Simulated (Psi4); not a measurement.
Run report: P2H4, geometry relaxation (part 1 of 4)

P2H4, computed with B97-3c/def2-mTZVP, RKS (Psi4 1.11).

The geometry comes from this level: PBE0-D4/def2-TZVP.

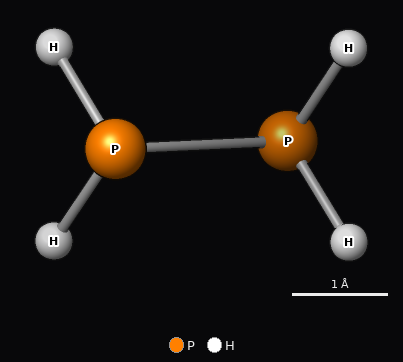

Figure 1. The starting structure (ball-and-stick view, seen at a tilt).

Input (calc.py):
```python
import psi4

psi4.set_memory(1600000000)
psi4.set_num_threads(1)
psi4.core.set_output_file('output.dat', False)

molecule = psi4.geometry("""
0 1
P      0.365100    -1.048800    -0.082300
P     -0.365200     1.049100     0.078100
H     -0.497000    -1.521600     0.945000
H     -0.572100    -1.392900    -1.094900
H      0.502800     1.524600    -0.942900
H      0.566400     1.389600     1.097000
""")

psi4.set_options({
    'geom_maxiter': 60,
})

E, wfn = psi4.optimize('b97-3c', molecule=molecule, return_wfn=True)
print(f'b97-3c energy: {E:.10f} Eh')
print(molecule.to_string(dtype='xyz', units='Angstrom'))
```

Hardware: 1 thread of AMD EPYC (Zen 3), 176 GiB of memory available, shared host.

Launch command:
```bash
python calc.py
```

What the program printed:
```
gradient() will perform analytic gradient computation.

   => Loading Basis Set <=

    Name: DEF2-MTZVP
    Role: ORBITAL
    Keyword: BASIS

   => B973C: Empirical Dispersion <=

        s6 =       1.000000
        s8 =       1.500000
        a1 =       0.370000
        a2 =       4.100000
        s9 =       1.000000

         ---------------------------------------------------------
                                   SCF
                              RKS Reference
                        1 Threads,   1525 MiB Core
         ---------------------------------------------------------

  ==> Geometry <==

    Molecular point group: c1
    Full point group: C1

    Geometry (in Angstrom), charge = 0, multiplicity = 1:

       Center              X                  Y                   Z               Mass
    ------------   -----------------  -----------------  -----------------  -----------------
         P            0.365145417507    -1.048936252521    -0.080392464712    30.973761998420
         P           -0.365154582493     1.048963747479     0.080007535288    30.973761998420
         H           -0.496954582493    -1.521736252521     0.946907535288     1.007825032230
         H           -0.572054582493    -1.393036252521    -1.092992464712     1.007825032230
         H            0.502845417507     1.524463747479    -0.940992464712     1.007825032230
         H            0.566445417507     1.389463747479     1.098907535288     1.007825032230

  Running in c1 symmetry.

  Rotational constants: A =      2.15258  B =      0.19476  C =      0.19342 [cm^-1]
  Rotational constants: A =  64532.86850  B =   5838.88252  C =   5798.62070 [MHz]
  Nuclear repulsion =   88.619053933149516

  Charge       = 0
  Multiplicity = 1
  Electrons    = 34
  Nalpha       = 17
  Nbeta        = 17

  ==> Algorithm <==

  SCF Algorithm Type is DF.
  DIIS enabled.
  MOM disabled.
  Fractional occupation disabled.
  Guess Type is SAD.
  Energy threshold   = 1.00e-08
  Density threshold  = 1.00e-08
  Integral threshold = 1.00e-12

  ==> Primary Basis <==

  Basis Set: DEF2-MTZVP
    Blend: DEF2-MTZVP
    Number of shells: 32
    Number of basis functions: 56
    Number of Cartesian functions: 58
    Spherical Harmonics?: true
    Max angular momentum: 2

  ==> DFT Potential <==

   => LibXC <=

    Version 7.1.2

   => Composite Functional: B973C <=

    Deriv               =              1
    GGA                 =           TRUE
    Meta                =          FALSE

    Exchange Hybrid     =          FALSE
    MP2 Hybrid          =          FALSE

   => Exchange-Correlation Functionals <=

   => LibXC Density Thresholds  <==

    XC_GGA_XC_B97_3C:  1.00E-14

   => Molecular Quadrature <=

    Radial Scheme          =       TREUTLER
    Pruning Scheme         =           NONE
    Nuclear Scheme         =       TREUTLER

    Blocking Scheme        =         OCTREE
    BS radius alpha        =              1
    Pruning alpha          =              1
    Radial Points          =             75
    Spherical Points       =            302
    Total Points           =         130041
    Total Blocks           =           1032
    Max Points             =            253
    Max Functions          =             55
    Weights Tolerance      =       1.00E-15

   => Loading Basis Set <=

    Name: (DEF2-MTZVP AUX)
    Role: JKFIT
    Keyword: DF_BASIS_SCF

  ==> Integral Setup <==

  DFHelper Memory: AOs need 0.009 GiB; user supplied 0.941 GiB.
  SCF_SUBTYPE=INCORE selected. In-core MEM_DF algorithm will be used.
  Using in-core AOs.

  ==> MemDFJK: Density-Fitted J/K Matrices <==

    J tasked:                   Yes
    K tasked:                    No
    wK tasked:                   No
    Memory [MiB]:               963
    Algorithm:                 Core
    Schwarz Cutoff:           1E-12
    Mask sparsity (%):       1.0204
    Fitting Condition:        1E-10

   => Auxiliary Basis Set <=

  Basis Set: (DEF2-MTZVP AUX)
    Blend: DEF2-UNIVERSAL-JKFIT
    Number of shells: 100
    Number of basis functions: 328
    Number of Cartesian functions: 390
    Spherical Harmonics?: true
    Max angular momentum: 4

  Cached 100.0% of DFT collocation blocks in 0.177 [GiB].

  Minimum eigenvalue in the overlap matrix is 9.5537451673E-03.
  Reciprocal condition number of the overlap matrix is 1.9040573769E-03.
    Using symmetric orthogonalization.

  ==> Pre-Iterations <==

  SCF Guess: Superposition of Atomic Densities via on-the-fly atomic UHF (no occupation information).

   -------------------------
    Irrep   Nso     Nmo
   -------------------------
     A         56      56
   -------------------------
    Total      56      56
   -------------------------

  ==> Iterations <==

                           Total Energy        Delta E     RMS |[F,P]|

   @DF-RKS iter SAD:  -684.69566245774763   -6.84696e+02   0.00000e+00
   @DF-RKS iter   1:  -684.87432986217334   -1.78667e-01   8.00605e-03 ADIIS/DIIS
   @DF-RKS iter   2:  -684.88097246671089   -6.64260e-03   7.20278e-03 ADIIS/DIIS
   @DF-RKS iter   3:  -684.97183781455885   -9.08653e-02   1.10271e-03 ADIIS/DIIS
   @DF-RKS iter   4:  -684.97492606857247   -3.08825e-03   1.39716e-04 ADIIS/DIIS
   @DF-RKS iter   5:  -684.97497339068354   -4.73221e-05   2.82919e-05 DIIS
   @DF-RKS iter   6:  -684.97497527074063   -1.88006e-06   5.24666e-06 DIIS
   @DF-RKS iter   7:  -684.97497533118053   -6.04399e-08   8.43956e-07 DIIS
   @DF-RKS iter   8:  -684.97497533283729   -1.65676e-09   1.89688e-07 DIIS
   @DF-RKS iter   9:  -684.97497533293745   -1.00158e-10   2.72934e-08 DIIS
   @DF-RKS iter  10:  -684.97497533293904   -1.59162e-12   6.71493e-09 DIIS
  Energy and wave function converged.

  ==> Post-Iterations <==

   Electrons on quadrature grid:
      Ntotal   =   34.0000155576 ; deviation = 1.556e-05

    Orbital Energies [Eh]
    ---------------------

    Doubly Occupied:

       1A    -76.294946     2A    -76.294937     3A     -6.355991
       4A     -6.355960     5A     -4.578827     6A     -4.578614
       7A     -4.578609     8A     -4.578591     9A     -4.573894
      10A     -4.573855    11A     -0.630644    12A     -0.537956
      13A     -0.377464    14A     -0.333361    15A     -0.314096
      16A     -0.291012    17A     -0.212991

    Virtual:

      18A     -0.034940    19A     -0.010130    20A     -0.009265
      21A     -0.000666    22A      0.042963    23A      0.144293
      24A      0.155901    25A      0.194780    26A      0.201904
      27A      0.236251    28A      0.259153    29A      0.337675
      30A      0.341856    31A      0.357070    32A      0.377912
      33A      0.506267    34A      0.518314    35A      0.527204
      36A      0.593203    37A      0.613349    38A      0.662299
      39A      0.668440    40A      0.733362    41A      0.754970
      42A      0.855065    43A      0.871582    44A      0.978746
      45A      1.461234    46A      1.483863    47A      1.539406
      48A      1.565888    49A      1.568555    50A      1.636243
      51A      2.217123    52A      2.255890    53A      2.259303
      54A      2.267239    55A     12.974802    56A     13.198371

    Final Occupation by Irrep:
              A
    DOCC [    17 ]
    NA   [    17 ]
    NB   [    17 ]

  @DF-RKS Final Energy:  -684.97497533293904

   => Energetics <=

    Nuclear Repulsion Energy =             88.6190539331495160
    One-Electron Energy =               -1123.0561939813064782
    Two-Electron Energy =                 397.3008171216894766
    DFT Exchange-Correlation Energy =     -47.8170034345320545
    Empirical Dispersion Energy =          -0.0216489719394589
    VV10 Nonlocal Energy =                  0.0000000000000000
    Total Energy =                       -684.9749753329390387

Computation Completed

Properties will be evaluated at   0.000000,   0.000000,   0.000000 [a0]

Properties computed using the SCF density matrix

 Multipole Moments:

 ------------------------------------------------------------------------------------
     Multipole            Electronic (a.u.)      Nuclear  (a.u.)        Total (a.u.)
 ------------------------------------------------------------------------------------

 L = 1.  Multiply by 2.5417464519 to convert [e a0] to [Debye]
 Dipole X            :         -0.0001754            0.0002725            0.0000971
 Dipole Y            :          0.0007305           -0.0008175           -0.0000869
 Dipole Z            :         -0.0096678            0.0114446            0.0017768
 Magnitude           :                                                    0.0017816

 ------------------------------------------------------------------------------------

	total time  =          8 seconds =       0.13 minutes

         ------------------------------------------------------------
                                   SCF GRAD
         ------------------------------------------------------------

  ==> Geometry <==

    Molecular point group: c1
    Full point group: C1

    Geometry (in Angstrom), charge = 0, multiplicity = 1:

       Center              X                  Y                   Z               Mass
    ------------   -----------------  -----------------  -----------------  -----------------
         P            0.365145417507    -1.048936252521    -0.080392464712    30.973761998420
         P           -0.365154582493     1.048963747479     0.080007535288    30.973761998420
         H           -0.496954582493    -1.521736252521     0.946907535288     1.007825032230
         H           -0.572054582493    -1.393036252521    -1.092992464712     1.007825032230
         H            0.502845417507     1.524463747479    -0.940992464712     1.007825032230
         H            0.566445417507     1.389463747479     1.098907535288     1.007825032230

  Nuclear repulsion =   88.619053933149516

  ==> Basis Set <==

  Basis Set: DEF2-MTZVP
    Blend: DEF2-MTZVP
    Number of shells: 32
    Number of basis functions: 56
    Number of Cartesian functions: 58
    Spherical Harmonics?: true
    Max angular momentum: 2

  ==> DFJKGrad: Density-Fitted SCF Gradients <==

    Gradient:                    1
    J tasked:                  Yes
    K tasked:                   No
    wK tasked:                  No
    Integrals threads:           1
    Memory [MiB]:             1144
    Schwarz Cutoff:          1E-12
    Fitting Condition:       1E-10

   => Auxiliary Basis Set <=

  Basis Set: (DEF2-MTZVP AUX)
    Blend: DEF2-UNIVERSAL-JKFIT
    Number of shells: 100
    Number of basis functions: 328
    Number of Cartesian functions: 390
    Spherical Harmonics?: true
    Max angular momentum: 4

   => Molecular Quadrature <=

    Radial Scheme          =       TREUTLER
    Pruning Scheme         =           NONE
    Nuclear Scheme         =       TREUTLER

    Blocking Scheme        =         OCTREE
    BS radius alpha        =              1
    Pruning alpha          =              1
    Radial Points          =             75
    Spherical Points       =            302
    Total Points           =         130041
    Total Blocks           =           1032
    Max Points             =            253
    Max Functions          =             55
    Weights Tolerance      =       1.00E-15

  -Total Gradient:
     Atom            X                  Y                   Z
    ------   -----------------  -----------------  -----------------
       1       -0.000632373308     0.004907097638     0.000336956175
       2        0.000659716419    -0.004892660830    -0.000344558057
       3       -0.000200912528     0.000582083707    -0.000189823658
       4       -0.000189623525     0.000548686462     0.000279774935
       5        0.000191012771    -0.000585848531     0.000203444456
       6        0.000172235410    -0.000559433418    -0.000284616626

	total time  =          2 seconds =       0.03 minutes

    			-----------------------------------------

    			 OPTKING 3.0: for geometry optimizations

    			        with contributions from

    			-----------------------------------------

	                            ===> Fragment 1 <==

	 Z (Atomic Numbers)          Masses                          Geom
	      15.000000            30.973762          0.69002484 -1.98220224 -0.15191974
	      15.000000            30.973762         -0.69004215  1.98225420  0.15119233
	       1.000000             1.007825         -0.93910806 -2.87566475  1.78939591
	       1.000000             1.007825         -1.08102649 -2.63245700 -2.06545642
	       1.000000             1.007825          0.95024012  2.88081897 -1.77821804
	       1.000000             1.007825          1.07042670  2.62570594  2.07663428

	 - Coordinate -           - BOHR/RAD -       - ANG/DEG -
	 R(1,2)           =         4.208726           2.227162
	 R(1,3)           =         2.687202           1.422006
	 R(1,4)           =         2.687206           1.422008
	 R(2,5)           =         2.687112           1.421958
	 R(2,6)           =         2.687119           1.421962
	 B(1,2,5)         =         1.633954          93.618660
	 B(1,2,6)         =         1.633174          93.573991
	 B(2,1,3)         =         1.633203          93.575648
	 B(2,1,4)         =         1.633948          93.618327
	 B(3,1,4)         =         1.605219          91.972299
	 B(5,2,6)         =         1.605304          91.977164
	 D(3,1,2,5)       =         3.135265         179.637437
	 D(3,1,2,6)       =         1.525871          87.425989
	 D(4,1,2,5)       =        -1.538611         -88.155912
	 D(4,1,2,6)       =         3.135181         179.632640

	        --- Internal Coordinate Step in ANG or DEG, aJ/ANG or AJ/DEG ---
	-------------------------------------------------------------------------------
	           Coordinate      Previous         Force          Change          New
	           ----------      --------        ------          ------        ------
	               R(1,2)       2.22716        0.04975        0.01805       2.24521
	               R(1,3)       1.42201        0.00177        0.00055       1.42255
	               R(1,4)       1.42201        0.00175        0.00054       1.42255
	               R(2,5)       1.42196        0.00190        0.00059       1.42254
	               R(2,6)       1.42196        0.00190        0.00059       1.42255
	             B(1,2,5)      93.61866        0.00012        0.56504      94.18370
	             B(1,2,6)      93.57399        0.00012        0.56930      94.14329
	             B(2,1,3)      93.57565        0.00012        0.56728      94.14292
	             B(2,1,4)      93.61833        0.00012        0.56583      94.18416
	             B(3,1,4)      91.97230        0.00001        0.14322      92.11552
	             B(5,2,6)      91.97716        0.00001        0.13872      92.11589
	           D(3,1,2,5)     179.63744        0.00000        0.10591     179.74335
	           D(3,1,2,6)      87.42599       -0.00002       -0.11360      87.31239
	           D(4,1,2,5)     -88.15591        0.00002        0.32985     -87.82606
	           D(4,1,2,6)     179.63264        0.00000        0.11034     179.74298
	-------------------------------------------------------------------------------

	                                 ==> Convergence Check <==

	Measures of convergence in internal coordinates in au.

	Criteria marked as inactive (o), active & met (*), and active & unmet ( ).

	----------------------------------------------------------------------------------------------~
	   Step    Total Energy     Delta E     Max Force     RMS Force      Max Disp      RMS Disp   ~
	----------------------------------------------------------------------------------------------~
	  Convergence Criteria     1.00e-06 *    3.00e-04 *             o    1.20e-03 *             o~
	----------------------------------------------------------------------------------------------~
	     1    -684.97497533   -6.85e+02      6.04e-03      1.76e-03 o    3.41e-02      1.04e-02 o  ~
	----------------------------------------------------------------------------------------------

Next Geometry in Ang
	Fragment 1 (Ang)

	    P   0.3592996339  -1.0605231006  -0.0803297123
	    P  -0.3593063868   1.0604441700   0.0811818261
	    H  -0.5003469043  -1.5388216320   0.9472361395
	    H  -0.5737805798  -1.4091958739  -1.0959244424
	    H   0.5044597827   1.5408668420  -0.9419194989
	    H   0.5699469592   1.4064120793   1.1012008997

    Structure for next step:
    Molecular point group: c1
    Full point group: C1

    Geometry (in Angstrom), charge = 0, multiplicity = 1:

    P            0.359298538394    -1.060474764790    -0.080891546493
    P           -0.359307482304     1.060492505864     0.080619991918
    H           -0.500347999879    -1.538773296183     0.946674305252
    H           -0.573781675319    -1.409147538087    -1.096486276662
    H            0.504458687182     1.540915177855    -0.942481333170
    H            0.569945863657     1.406460415130     1.100639065513

gradient() will perform analytic gradient computation.

  ==> Geometry <==

    Molecular point group: c1
    Full point group: C1

    Geometry (in Angstrom), charge = 0, multiplicity = 1:

       Center              X                  Y                   Z               Mass
    ------------   -----------------  -----------------  -----------------  -----------------
         P            0.359298538394    -1.060474764790    -0.080891546493    30.973761998420
         P           -0.359307482304     1.060492505864     0.080619991918    30.973761998420
         H           -0.500347999879    -1.538773296183     0.946674305252     1.007825032230
         H           -0.573781675319    -1.409147538087    -1.096486276662     1.007825032230
         H            0.504458687182     1.540915177855    -0.942481333170     1.007825032230
         H            0.569945863657     1.406460415130     1.100639065513     1.007825032230

  Running in c1 symmetry.

  Rotational constants: A =      2.15498  B =      0.19154  C =      0.19016 [cm^-1]
  Rotational constants: A =  64604.71810  B =   5742.11343  C =   5700.88851 [MHz]
  Nuclear repulsion =   88.057672482494056

  Charge       = 0
  Multiplicity = 1
  Electrons    = 34
  Nalpha       = 17
  Nbeta        = 17

  ==> Algorithm <==
```

Run time: the Psi4 run behind this (6 atoms in its input) took 28 s of wall time on one thread of AMD EPYC 7R43 (Zen 3). The machine was shared with other jobs, which can slow a run.
